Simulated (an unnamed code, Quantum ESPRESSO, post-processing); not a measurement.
# Screening and band shifts of 2H-LaI2, 1 layer, part 5 of 6

How does 2H-LaI2, 1 layer respond to a gate-like field without added charge?

Quantum ESPRESSO 7.5; plane-wave DFT, PBE, GBRV ultrasoft pseudopotentials; geometry and cross-check by the unnamed code with PAW datasets.

So far. Step 12 (Electrostatic potential): The slope in the vacuum is 0.400 eV/Å for an applied 0.40 V/Å, as it should be. Step 13 (Bands along a path: field 0.4 V/Å): Upper empty bands that drop with the field can be states of the vacuum, held by the sawtooth; they depend on the cell's width.

### Step 14. Valence density

plot_num = 0 writes the valence density.

Contents of f0.rho.in:

```
&inputpp
  prefix = 'f0'
  outdir = './out'
  filplot = 'f0.rho.dat'
  plot_num = 0
/
```

On the command line:

```bash
OMP_NUM_THREADS=1 mpirun -n 4 pp.x -in f0.rho.in > f0.rho.out
```

Numbers of over 12 decimals in the logs are rounded to 6 here.

Output:

```text
[banner, memory and clock lines left out]
Program POST-PROC v.7.5 starts

          URL

     ./out/f0.save/

     IMPORTANT: XC functional enforced from input :
     Exchange-correlation= PBE
                           (   1   4   3   4   0   0   0)
     Any further DFT definition will be discarded
     Please, verify this is what you really want

     Check: negative core charge=   -0.000002

     negative rho (up, down):  4.929E-02 0.000E+00

     Adding external electric field

     Computed dipole along edir(3) :
        Dipole                0.0000 Ry au,          0.0000 Debye
        Dipole field          0.0000 Ry au,

        Potential amp.       -0.0000 Ry
        Total length         38.8092 bohr

     Calling punch_plot, plot_num =   0
     Writing data to file  f0.rho.dat
     Message from routine chdens:
     namelist plot not found or invalid, exiting
```

This step gave:

```
electrons by integration : 25.00 e
```

The valence density, planar mean oscillates, so the rows of the table below give means over windows of 2 Å about each position, cut where the curve ends. Its maxima inside the range that stand out by 2 % of the span (Å: e/Å³): 8.7: 0.235, 10.4: 0.361, 11.0: 0.361, 12.7: 0.235. Its minima: 9.6: 0.199, 10.7: 0.348, 11.8: 0.199.

Mean over planes. Table of valence density, planar mean by z; means over each step:

```csv
z (Å),"valence density, planar mean (e/Å³)"
4,8.3e-6
6,0.00331
8,0.150
10,0.283
12,0.243
14,0.0844
16,5.4e-4
18,1.4e-6
```

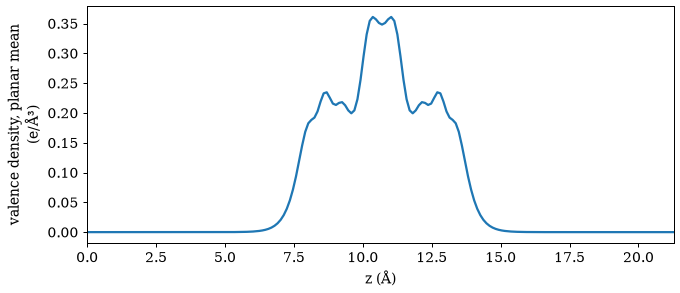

Valence density, planar mean, plotted against z.

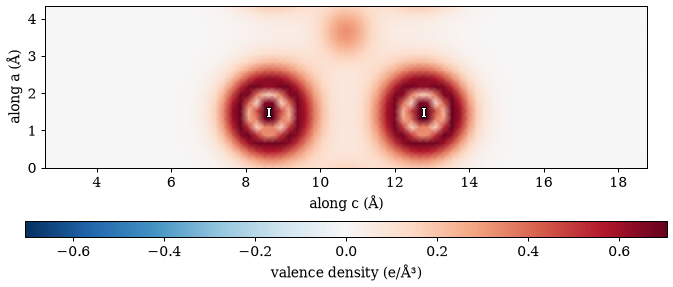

Valence density in the ca plane at fractional y = 0.667, with atoms of I within 0.2 Å of it. It is the smooth field of the valence electrons, not physical close to the nuclei. The far vacuum is left out of the map.

The density integrates to 25.000 electrons, as the 25 of the input ask.

### Step 15. Valence density

Contents of f2.rho.in:

```
&inputpp
  prefix = 'f2'
  outdir = './out'
  filplot = 'f2.rho.dat'
  plot_num = 0
/
```

On the command line:

```bash
OMP_NUM_THREADS=1 mpirun -n 4 pp.x -in f2.rho.in > f2.rho.out
```

### Step 16. Charge moved by a field of 0.2 V/Å

Numbers from this step:

```
largest charge moved across a plane : 0.001035 e/Å²
dipole step                         : -1.199 eV
```

The planar mean oscillates, so the rows of the table below give means over windows of 1 Å about each position, cut where the curve ends. Its maxima inside the range that stand out by 2 % of the span (Å: e/Å³): 7.5: 6.7e-4, 10.5: 7.1e-5, 11.7: 1.5e-4. Its minima: 9.7: -1.5e-4, 10.9: -6.8e-5, 13.9: -6.7e-4.

The planar mean by z; means over each step:

| z (Å) | planar mean (e/Å³) |
| --- | --- |
| 2 | 1.7e-8 |
| 3 | 1.4e-7 |
| 4 | 1.2e-6 |
| 5 | 1.2e-5 |
| 6 | 9.3e-5 |
| 7 | 4.6e-4 |
| 8 | 4.1e-4 |
| 9 | 5.2e-5 |
| 10 | -6.5e-5 |
| 11 | 1.3e-5 |
| 12 | 4.3e-5 |
| 13 | -2.3e-4 |
| 14 | -5.8e-4 |
| 15 | -1.8e-4 |
| 16 | -2.4e-5 |
| 17 | -2.3e-6 |
| 18 | -2.0e-7 |
| 19 | -1.8e-8 |

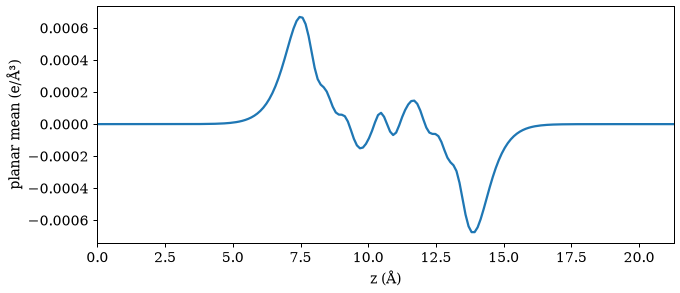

Planar mean against z.

Running integral, electrons below z against z:

```csv
z (Å),"running integral, electrons below z (e/Å²)"
3,6.1e-8
4,5.1e-7
5,4.8e-6
6,4.3e-5
7,2.9e-4
8,8.6e-4
9,0.00103
10,9.5e-4
11,9.5e-4
12,0.00103
13,9.3e-4
14,4.4e-4
15,6.8e-5
16,7.2e-6
17,6.4e-7
18,5.8e-8
```

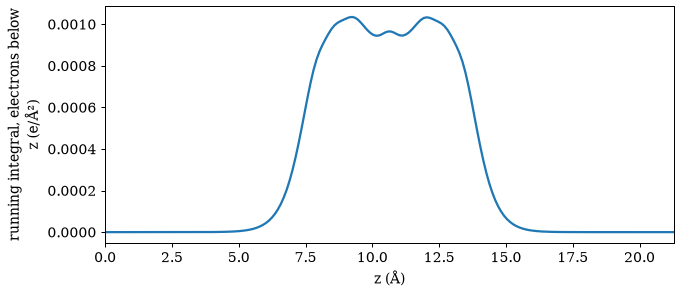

Running integral, electrons below z against z.

### Step 17. Polarisability from the dipole between 0 and 0.1 V/A

Numbers from this step:

- change of slope in the vacuum: 0.10000 eV/Å
- polarisability a cell: 7.810 Å³
- sheet polarisability 4πα/A: 6.000 Å

Table of change of the potential energy, second field less first by z:

```csv
z (Å),"change of the potential energy, second field less first (eV)"
0,-0.384
2,-0.569
4,-0.369
6,-0.170
8,-0.0314
10,-0.00949
12,0.0155
14,0.0558
16,0.232
18,0.431
20,0.631
```

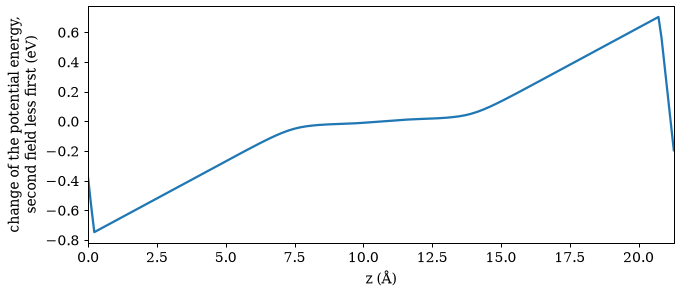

Change of the potential energy, second field less first, plotted against z.

### Step 18. Dipole against field

Dipole along the normal, dipole moment against applied field:

```csv
applied field (V/Å),"dipole along the normal, dipole moment (e·Å)"
0.000,0
0.100,0.0542
0.200,0.108
0.400,0.217
```

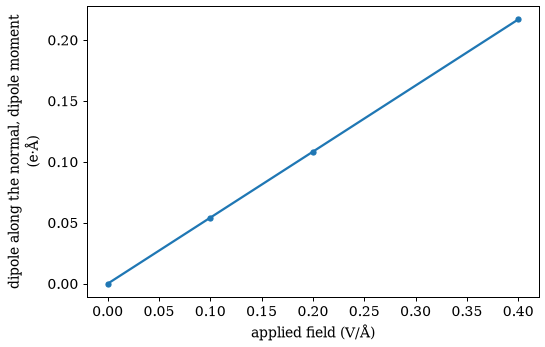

Dipole along the normal, dipole moment against applied field.

### Step 19. Cross-check with the unnamed code: field 0.1 V/Å

As a check, the same structure is run in the unnamed code.

Level of this step: plane-wave DFT, PBE, unnamed-code PAW (unnamed code).

Contents of input.yaml:

```yaml
crystal:
  lattice:
    - [4.3460741432, 0.0, 0.0]
    - [-2.1730370716, 3.7638106147, 0.0]
    - [0.0, 0.0, 21.3926448915]
  atoms:
    - { symbol: I, position: [0.3333333333, 0.6666666667, 0.4028213861] }
    - { symbol: La, position: [0.0, 0.0, 0.4999998959] }
    - { symbol: I, position: [0.3333333333, 0.6666666667, 0.5971787181] }
kpoints:
  mp_grid: { grid: [6, 6, 1] }
hamiltonian:
  xc: pbe
scf:
  occupations: { method: fermi_dirac, width: 0.054 }
  convergence: { dr2_threshold: 1.0e-09 }
efield:
  axis: 3
  dipole_correction: true
  ramp_position: 0.97
  ramp_width: 0.04
  amplitude: 0.1
output:
  write_potential: true
  write_density: true
  volumetric_format: npy
```

On the command line:

```bash
dft run input.yaml --threads 4 --pin off --max-ram 8192MiB --backend cpu --events-out ev --progress --plain --runs-dir out
```

Output:

```text
[...]
Crystal: 3 atoms, lattice volume = 349.937 Å³
Basis set: ecut = 420 eV, 6893 PW (Γ)
Bands: 27, of which v1, the nominal top of the filled ones, is band 23 counted from 1 (22 counted from 0)
Symmetry: 6 space group operations
k-points: 7 of 36 (time reversal used)
[...]
SCF iter  13: F=-21280.094818 eV  HF=-21280.094818 eV  |F-HF|=4.30e-9  |Δ(HF+E_count)|=   1.06e-8  Δρ=3.16e-7  dr2=3.61e-10  ethr=2.22e-12  p=0.054 e·Å  D=2.81e-2 V/Å  ΔV_dip=-0.60 eV  dr2_dipole=1.38e-12  V_vac-E_F(+/−)=4.48/3.10 eV  ⟨swp⟩=4.9  Hψ=615  notcnv=0
SCF 1 converged in 13 iterations: F = -21280.094818 eV  dr2 = 3.61e-10
[...]
WARN: The output density's exchange-correlation potential varies sharply where the density is thin. Do not read a vacuum level from v_tot or v_xc, or from such a field of the output density. On a cell that repeats whose density bears no net charge and no dipole along the vacuum's axis use v_es (v_loc + v_h of the components); under efield.dipole_correction with no amplitude use v_es + v_field, which holds any externa [...]
SCF converged after 13 iterations
Free energy (F): -21280.094818 eV
[...]
Internal energy: -21280.047441 eV  (E = F + TS)
E sigma→0 (E₀):  -21280.071130 eV
Entropy (-TS):   -0.047377 eV (-15.792 meV/atom)
Fermi energy:    0.424455 eV
Dipole field:    D = 0.028051 V/Å  (p = 0.054248 e·Å, saw-weighted, corrected)
Work function:   not extracted (applied field tilts the vacuum); planar V_es + V_field profile in the machine report
[...]
--- Band table (eV; the first three rows and the last of 7) ---
  k-point 0: bands = [... 19 lower, -2.7906, -2.6627, -2.6627, 0.7435, 1.1156, 1.4220, 1.4220, 1.5352]
  k-point 1: bands = [... 19 lower, -2.8464, -2.7645, -2.7307, 0.5723, 1.2596, 1.3773, 1.4352, 1.4562]
  k-point 2: bands = [... 19 lower, -3.1435, -2.9330, -2.7630, 0.2901, 1.3122, 1.3615, 1.3665, 1.5319]
  k-point 6: bands = [... 19 lower, -3.6489, -3.2985, -3.1185, 0.7460, 1.2299, 1.3612, 1.4046, 1.4848]
```

Wall time 3 s (4 threads); peak memory 0.58 GiB; 11 s of CPU time.

Read from the output:

```
free energy             : -21280.0948 eV
energy at zero smearing : -21280.0711 eV
smearing term TS        : 0.04738 eV
Fermi energy            : 0.4245 eV
dipole along the normal : 0.05425 e·Å
```

At 0.1 V/Å the unnamed code's dipole is 0.0542 e Å against 0.0542 from pw.x.

### Step 20. The same in the unnamed code: field -0.1 V/Å

input.yaml is the input of step 19 with these lines changed:

```diff
@@ -21,3 +21,3 @@
   ramp_width: 0.04
-  amplitude: 0.1
+  amplitude: -0.1
 output:
```

Output:

```text
[...]
Crystal: 3 atoms, lattice volume = 349.937 Å³
Basis set: ecut = 420 eV, 6893 PW (Γ)
Bands: 27, of which v1, the nominal top of the filled ones, is band 23 counted from 1 (22 counted from 0)
Symmetry: 6 space group operations
k-points: 7 of 36 (time reversal used)
[...]
--- Band table (eV; the first three rows and the last of 7) ---
  k-point 0: bands = [... 19 lower, -2.8214, -2.6935, -2.6935, 0.7127, 1.0848, 1.3912, 1.3912, 1.5044]
  k-point 1: bands = [... 19 lower, -2.8771, -2.7953, -2.7615, 0.5415, 1.2289, 1.3465, 1.4045, 1.4254]
  k-point 2: bands = [... 19 lower, -3.1743, -2.9637, -2.7938, 0.2594, 1.2814, 1.3307, 1.3357, 1.5011]
  k-point 6: bands = [... 19 lower, -3.6796, -3.3293, -3.1493, 0.7152, 1.1991, 1.3305, 1.3738, 1.4540]
[key lines of the parts left out:]
SCF converged after 13 iterations
Free energy (F): -21280.094820 eV
Fermi energy:    0.393672 eV
Dipole field:    D = -0.028059 V/Å  (p = -0.054263 e·Å, saw-weighted, corrected)
```

Run time: 3 s. Hardware: 4 threads; peak memory 0.58 GiB; 11 s of CPU time.

This step gave:

| Quantity | Value |
| --- | --- |
| Fermi energy | 0.3937 eV |
| dipole along the normal | -0.05426 e·Å |

### Step 21. Dipole against field, the unnamed code

The dipole along the normal, dipole moment by applied field:

```csv
applied field (V/Å),"dipole along the normal, dipole moment (e·Å)"
-0.1000,-0.0543
0.0000,-8.5e-6
0.1000,0.0542
```

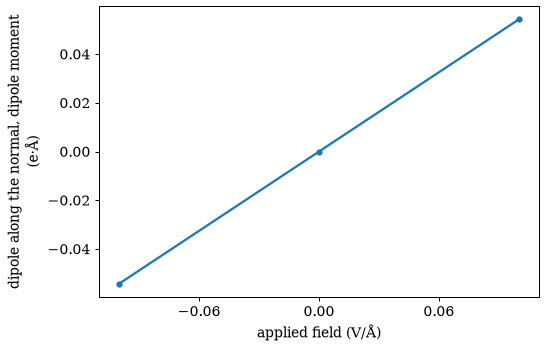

Dipole along the normal, dipole moment, plotted against applied field.

### Step 22. Ground state

Level of this step: plane-wave DFT, PBE, GBRV ultrasoft pseudopotentials (Quantum ESPRESSO 7.5).

Contents of f1.w0.in:

```
&control
  prefix = 'f1.w0'
  outdir = './out'
  pseudo_dir = './pseudo'
  calculation = 'scf'
  tprnfor = .true.
  tefield = .true.
  dipfield = .true.
/
&system
  ibrav = 0
  nat = 3
  ntyp = 2
  ecutwfc = 40
  ecutrho = 200
  occupations = 'smearing'
  smearing = 'fd'
  degauss = 0.004
  edir = 3
  emaxpos = 0.97
  eopreg = 0.04
  eamp = 0.00194469
  nosym = .true.
/
&electrons
  conv_thr = 1e-09
  mixing_beta = 0.4
  electron_maxstep = 120
  mixing_mode = 'plain'
  diagonalization = 'ppcg'
/
ATOMIC_SPECIES
  I   126.9045  i_pbe_v1.uspp.F.UPF
  La  138.9055  la_pbe_v1.uspp.F.UPF
CELL_PARAMETERS angstrom
  4.34607414316444 0.00000000000000 -0.00000000000000
  -2.17303707158222 3.76381061471109 -0.00000000000000
  -0.00000000000000 -0.00000000000000 21.39264489150000
ATOMIC_POSITIONS crystal
  I   0.333333333333 0.666666666667 0.402821386060
  La  -0.000000000000 -0.000000000000 0.499999895871
  I   0.333333333333 0.666666666667 0.597178718069
K_POINTS automatic
  6 6 1 0 0 0
```

On the command line:

```bash
OMP_NUM_THREADS=1 mpirun -n 4 pw.x -nk 2 -in f1.w0.in > f1.w0.out
```

Output:

```text
[banner, memory and clock lines left out]
Program PWSCF v.7.5 starts

          URL

 %%%%%%%%%%%%%%%%%%%%%%%%%%%%%%%%%%%%%%%%%%%%%%%%%%%%%%%%%%%%%%%%%%%%%%%%%%%%%%
     Error in routine iosys (1):
     PPCG diagonalization not supported anymore (Dec. 2024)
 %%%%%%%%%%%%%%%%%%%%%%%%%%%%%%%%%%%%%%%%%%%%%%%%%%%%%%%%%%%%%%%%%%%%%%%%%%%%%%

     stopping ...
[the rest left out]
```

The input was rejected at the start.

The fault put into the input: an eigensolver that this release has dropped (electrons.diagonalization = "ppcg").

The message: “iosys (1): PPCG diagonalization not supported anymore (Dec. 2024)”. This release no longer has that solver; david, paro or rmm-davidson serve.

(Continued in part 6 of 6.)

[Logs are printed without paths, hosts, clocks, repeated set-up lines and the standing remarks that a program may print on its own settings, such as how far it seeks lower states.]

[Hosts, paths, dates, database ids (printed as entryN), source tags and the programs' standing remarks are cut or masked in the printed files.]

[Maps of the electrostatic potential energy from the unnamed code leave out the sawtooth potential of an applied field or a dipole correction, so their vacuum need not be flat; planar profiles and work functions include it.]
